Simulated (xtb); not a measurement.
# C2H7NOSi (SMILES C/C=N/[SiH2]O): GFN1-xTB

What is the energy change on altering one bond length of C2H7NOSi at GFN1-xTB? 

The results are computed with xtb 6.7.1.

18 further runs of the same task are left out: 18 set aside as unsound or not needed.

**1. The system as given**

C2H7NOSi: 12 atoms, total charge 0, spin state singlet. As SMILES, `C/C=N/[SiH2]O`. The shape is that of a GFN2-xTB optimisation. This is one conformer, not always the lowest.

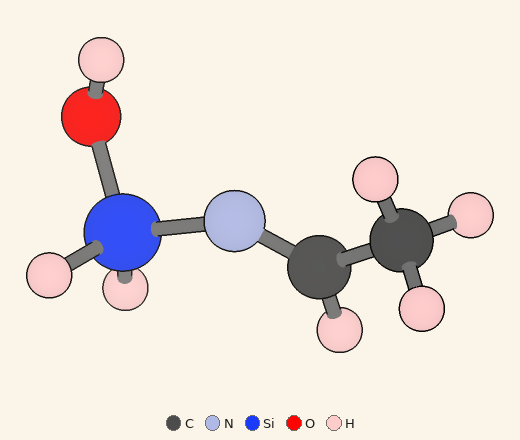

Viewed from a chosen angle; carbon dark grey, nitrogen light blue, silicon blue, oxygen red, hydrogen pink.

**2. Energy and forces at GFN1-xTB**

Input file detailed.inp:

```
$chrg 0
$spin 0
$end
```

Input file in.coord:

```
$coord angs
    -1.2027700    -0.2945100     1.8305700  C
    -0.0636400    -0.4444600     0.8815300  C
    -0.0910800     0.0343200    -0.2713400  N
     0.9758400     0.0213100    -1.6252300  Si
     1.0628500     1.5505600    -2.1697900  O
    -0.8717500     0.2472700     2.7158400  H
    -2.0229300     0.2403900     1.3604700  H
    -1.5412900    -1.2780400     2.1533600  H
     0.7956200    -1.0016400     1.2828400  H
     2.3826100    -0.3027100    -1.4242000  H
     0.2963800    -0.8667600    -2.5689200  H
     0.2801500     2.0942800    -2.1651400  H
$end
```

Command:

```console
$ xtb in.coord --gfn1 --input detailed.inp --json --grad > out.txt
```

What it wrote:

```text
* xtb version 6.7.1
[...]
[WARNING] Please study the warnings concerning your input carefully
-1- prog_main_parseArguments: The use of '--gfn1' is discouraged, please use '--gfn 1' next time
########################################################################
[...]
          :  # basis functions                  40          :
[...]
          :  # electrons                        30          :
[...]
          :  Hamiltonian                  GFN1-xTB          :
[...]
          :  net charge                          0          :
          :  unpaired electrons                  0          :
[...]
   *** convergence criteria satisfied after 10 iterations ***
[...]
         ::                     SUMMARY                     ::
         :::::::::::::::::::::::::::::::::::::::::::::::::::::
         :: total energy             -17.834304536082 Eh    ::
         :: gradient norm              0.037992921029 Eh/a0 ::
         :: HOMO-LUMO gap              3.292474140272 eV    ::
         ::.................................................::
         :: SCC energy               -18.029724573393 Eh    ::
         :: -> electrostatic           0.053367720168 Eh    ::
         :: repulsion energy           0.199117361684 Eh    ::
         :: dispersion energy         -0.003697324374 Eh    ::
         :: halogen bond corr.         0.000000000000 Eh    ::
         :: add. restraining           0.000000000000 Eh    ::
         :: total charge              -0.000000000000 e     ::
         :::::::::::::::::::::::::::::::::::::::::::::::::::::
[...]
        15        2.0000           -0.3904490             -10.6247 (HOMO)
        16                         -0.2694528              -7.3322 (LUMO)
[...]
     #   Z sym  total        # sym  WBO       # sym  WBO       # sym  WBO
 ---------------------------------------------------------------------------
     1   6 C    3.996 --     2 C    1.026     7 H    0.984     8 H    0.967
                             6 H    0.966
     2   6 C    3.960 --     3 N    1.841     1 C    1.026     9 H    0.961
     3   7 N    3.214 --     2 C    1.841     4 Si   1.229
     4  14 Si   4.639 --     5 O    1.377     3 N    1.229    10 H    0.941
                            11 H    0.939
     5   8 O    2.244 --     4 Si   1.377    12 H    0.828
     6   1 H    1.006 --     1 C    0.966
     7   1 H    1.010 --     1 C    0.984
     8   1 H    1.007 --     1 C    0.967
     9   1 H    1.003 --     2 C    0.961
    10   1 H    0.992 --     4 Si   0.941
    11   1 H    0.991 --     4 Si   0.939
[...]
          | TOTAL ENERGY              -17.834304536082 Eh   |
          | GRADIENT NORM               0.037992921029 Eh/α |
          | HOMO-LUMO GAP               3.292474140272 eV   |
           -------------------------------------------------
[...]
```

Standard error:

```text
normal termination of xtb
```

Run time: 0.03 s. Hardware: 1 thread of Intel Xeon 6975P-C (Granite Rapids), shared host.

**3. The distorted shape at the same level**

Input file coord:

```
$coord
     -2.040424224160     -0.708165416573      3.592529989634  c
      0.112219496185     -0.991529848961      1.799104308319  c
      0.060365411325     -0.086766775012     -0.379504248978  n
      2.076552008211     -0.111352111894     -2.937985551848  si
      2.240977078314      2.778511564190     -3.967054810274  o
     -1.414887082387      0.315650403227      5.265447835982  h
     -3.822783669289      0.454271263099      2.570915700770  h
     -2.680134311868     -2.566767751926      4.202514685402  h
      1.735985566031     -2.044447451080      2.557470299393  h
      4.734962028551     -0.723661170795     -2.558093909014  h
      0.792558695573     -1.789561191390     -4.721301198396  h
      0.761888440570      3.805993452672     -3.958267583794  h
$end
```

Command:

```console
$ xtb --grad --json --gfn 1 -- coord > run.log 2> xtb.err
```

What it wrote:

```text
* xtb version 6.7.1
[...]
          :  # basis functions                  40          :
[...]
          :  # electrons                        30          :
[...]
          :  Hamiltonian                  GFN1-xTB          :
[...]
          :  net charge                          0          :
          :  unpaired electrons                  0          :
[...]
   *** convergence criteria satisfied after 10 iterations ***
[...]
         ::                     SUMMARY                     ::
         :::::::::::::::::::::::::::::::::::::::::::::::::::::
         :: total energy             -17.822895987737 Eh    ::
         :: gradient norm              0.094997133675 Eh/a0 ::
         :: HOMO-LUMO gap              3.295721985942 eV    ::
         ::.................................................::
         :: SCC energy               -18.005922882374 Eh    ::
         :: -> electrostatic           0.053350970304 Eh    ::
         :: repulsion energy           0.186724309757 Eh    ::
         :: dispersion energy         -0.003697415120 Eh    ::
         :: halogen bond corr.         0.000000000000 Eh    ::
         :: add. restraining           0.000000000000 Eh    ::
         :: total charge               0.000000000000 e     ::
         :::::::::::::::::::::::::::::::::::::::::::::::::::::
[...]
        15        2.0000           -0.3910211             -10.6402 (HOMO)
        16                         -0.2699055              -7.3445 (LUMO)
[...]
     #   Z sym  total        # sym  WBO       # sym  WBO       # sym  WBO
 ---------------------------------------------------------------------------
     1   6 c    3.997 --     2 c    1.029     7 h    0.978     8 h    0.969
                             6 h    0.968
     2   6 c    3.961 --     3 n    1.842     1 c    1.029     9 h    0.958
     3   7 n    3.213 --     2 c    1.842     4 si   1.228
     4  14 si   4.639 --     5 o    1.377     3 n    1.228    10 h    0.941
                            11 h    0.939
     5   8 o    2.244 --     4 si   1.377    12 h    0.828
     6   1 h    1.009 --     1 c    0.968
     7   1 h    1.006 --     1 c    0.978
     8   1 h    1.010 --     1 c    0.969
     9   1 h    1.003 --     2 c    0.958
    10   1 h    0.992 --     4 si   0.941
    11   1 h    0.991 --     4 si   0.939
[...]
          | TOTAL ENERGY              -17.822895987737 Eh   |
          | GRADIENT NORM               0.094997133675 Eh/α |
          | HOMO-LUMO GAP               3.295721985942 eV   |
           -------------------------------------------------
[...]
```

Standard error:

```text
normal termination of xtb
```

It took 0.03 s on 1 thread of Intel Xeon 6975P-C (Granite Rapids), shared host.

**4. What came out**

At GFN1-xTB:

```
                                                         quantity         value
                                        first shape: total energy  -17.83430 Eh
                                       first shape: dipole moment        2.60 D
                                         first shape: HOMO energy     -10.62 eV
                                         first shape: LUMO energy      -7.33 eV
                                       first shape: HOMO–LUMO gap       3.29 eV
                                   first shape: dispersion energy  -9.71 kJ/mol
                            first shape: largest force on an atom    1.167 eV/Å
                                    distorted shape: total energy  -17.82290 Eh
                                   distorted shape: dipole moment        2.57 D
                                     distorted shape: HOMO energy     -10.64 eV
                                     distorted shape: LUMO energy      -7.34 eV
                                   distorted shape: HOMO–LUMO gap       3.30 eV
                               distorted shape: dispersion energy  -9.71 kJ/mol
                        distorted shape: largest force on an atom    3.360 eV/Å
energy change with the C1–H7 bond stretched from 1.086 to 1.249 Å      0.310 eV
```

What this shows: With the C1–H7 bond stretched from 1.086 to 1.249 Å the energy rises by 0.31 eV (7.2 kcal/mol). The first shape isn't relaxed at this level, so the change isn't measured from a minimum. The largest force (first shape) is 1.17 eV/Å: the shape isn't a stationary point for this species at this level. Mulliken charges (distorted shape) run from -0.51 on O5 to +0.40 on Si4.
